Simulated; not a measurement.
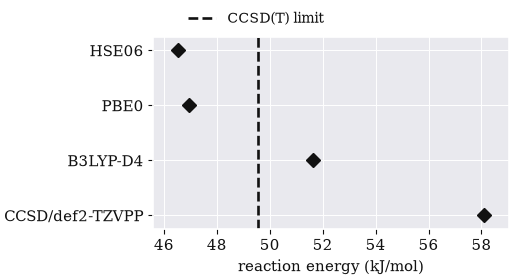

Electronic reaction energy of SiIF₃ (F[Si](F)(F)I) + HCl (Cl) → SiIClF₂ (F[Si](F)(Cl)I) + HF (F) (SMILES in brackets) at several levels (functionals in def2-TZVPP unless a basis is named), isolated molecules at PBE0-D4 triple-zeta geometries, minima by their frequencies, no zero-point or thermal terms. The line is frozen-core CCSD(T) at the basis limit (MP2 extrapolated from triple and quadruple zeta, plus CCSD(T) less MP2 in a smaller set). No dispersion term is added to HSE06 and PBE0. The distance of CCSD/def2-TZVPP to the limit includes basis error. Core potentials past Kr. The limit lies 5.5 kJ/mol from CCSD(T)/def2-TZVPP, so the line itself is uncertain by a part of that.

Q: What range do the values span, the line included?

A: From 46.5 kJ/mol (HSE06) to 58.1 kJ/mol (CCSD/def2-TZVPP).

Q: Which level comes closest to the line (CCSD(T) limit), and which misses most?

A: Closest B3LYP-D4 (51.6 kJ/mol), against 49.6 kJ/mol; farthest CCSD/def2-TZVPP (58.1 kJ/mol).

Caveats: outer-core shells are correlated without core-valence functions, which makes the correlated values less sure; spin-orbit coupling is left out, and with I it can shift these values.
